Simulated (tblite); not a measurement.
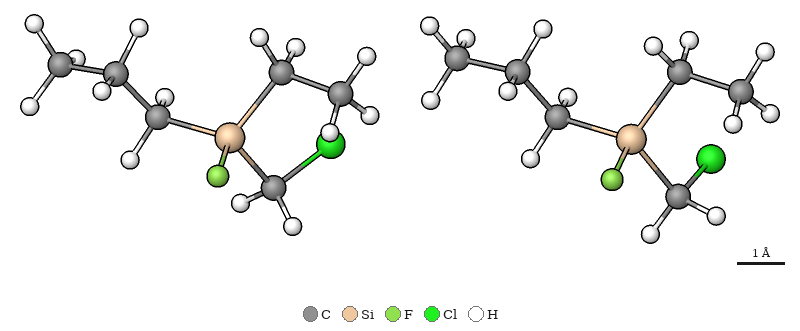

Two geometries of C6H14ClFSi, drawn at one scale. One is the start of a relaxation, the other its converged end. A ball-and-stick model, seen from a free direction.

These are results of GFN2-xTB geometry optimisation, gas phase in tblite 0.8.0, not measurements. 

**Which of the two is the end point?**

The right one is the relaxed one. An H atom moves most after the best rigid fit: 0.84 Å. Largest moves by element: H 0.84 Å, Cl 0.76 Å, F 0.31 Å, C 0.22 Å, Si 0.12 Å. Near-neighbour distances that change, for instance: F–Si 1.709 → 1.633 Å, C–Si 1.826 → 1.897 Å, C–Si 1.848 → 1.901 Å, C–H 1.125 → 1.092 Å. Among the angles between lasting bonds that change: F–Si–C 110.3° → 102.8°, C–Si–C 105.6° → 112.2°, Cl–C–H 113.1° → 106.7°. Among other motions, groups turn about C–Si by about 35°. After 114 geometry steps the energy has fallen by 71.7 kJ/mol.

Cost: the GFN2-xTB geometry optimisation behind this (23 atoms in its input) took 1.2 s (wall time) on one thread of Arm Neoverse V1, with a peak memory of 0.18 GiB. The host was shared, so the time is rough.
